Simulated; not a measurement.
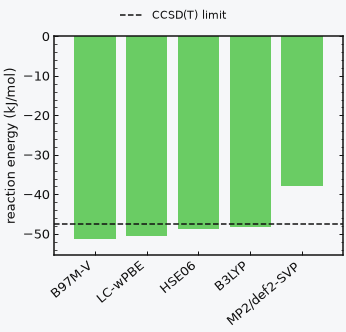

Electronic reaction energy of CH₆S₂Si (C[SiH](S)S) + C₃H₁₀Ge (C[CH](C)[GeH3]) → C₂H₈S₂Si (C[Si](C)(S)S) + C₂H₈Ge (C[CH2][GeH3]) (SMILES in brackets) at several levels (functionals in def2-TZVPP unless a basis is named), isolated molecules at PBE0-D4 triple-zeta geometries, minima by their frequencies, no zero-point or thermal terms. The line is frozen-core CCSD(T) at the basis limit (MP2 extrapolated from triple and quadruple zeta, plus CCSD(T) less MP2 in a smaller set). No dispersion term is added to LC-wPBE, HSE06 and B3LYP. The distance of MP2/def2-SVP to the limit includes basis error.

> What do zero-point energy and temperature add?

Zero-point change 0.6 kJ/mol; at 298.15 K and 1 bar the CCSD(T) limit plus thermal terms gives an enthalpy of reaction of −45.2 and a free energy of −48.1 kJ/mol (harmonic PBE0-D4 modes, ideal gas).

> Which level comes closest to the line (CCSD(T) limit), and which misses most?

Closest B3LYP (−48.3 kJ/mol), against −47.5 kJ/mol; farthest MP2/def2-SVP (−37.8 kJ/mol).

Known limits of this run: no scalar relativity up to krypton; outer-core shells are correlated without core-valence functions, which makes the correlated values less sure.
